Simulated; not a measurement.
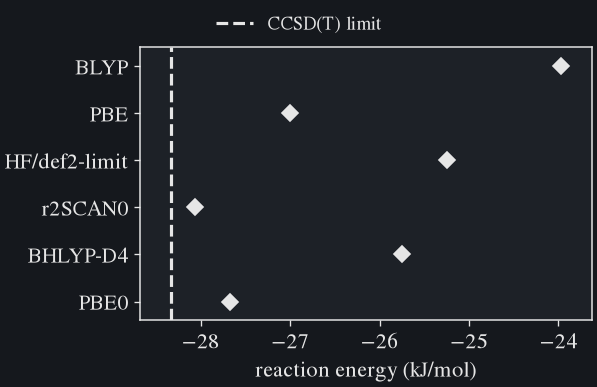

Electronic reaction energy of CH₆OSSi (OC[SiH2]S) + CH₅B (BC) → CH₇BSSi (BC[SiH2]S) + CH₄O (CO) (SMILES in brackets) at several levels (functionals in def2-TZVPP unless a basis is named), isolated molecules at PBE0-D4 triple-zeta geometries, minima by their frequencies, no zero-point or thermal terms. The line is frozen-core CCSD(T) at the basis limit (MP2 extrapolated from triple and quadruple zeta, plus CCSD(T) less MP2 in a smaller set). No dispersion term is added to BLYP, PBE, r2SCAN0 and PBE0.

### Which level comes closest to the line (CCSD(T) limit), and which misses most?

Closest r2SCAN0 (−28.1 kJ/mol), against −28.3 kJ/mol; farthest BLYP (−24.0 kJ/mol).

### What range do the values span, the line included?

From −28.3 kJ/mol (CCSD(T) limit) to −24.0 kJ/mol (BLYP).

Note: one conformer of each flexible molecule.
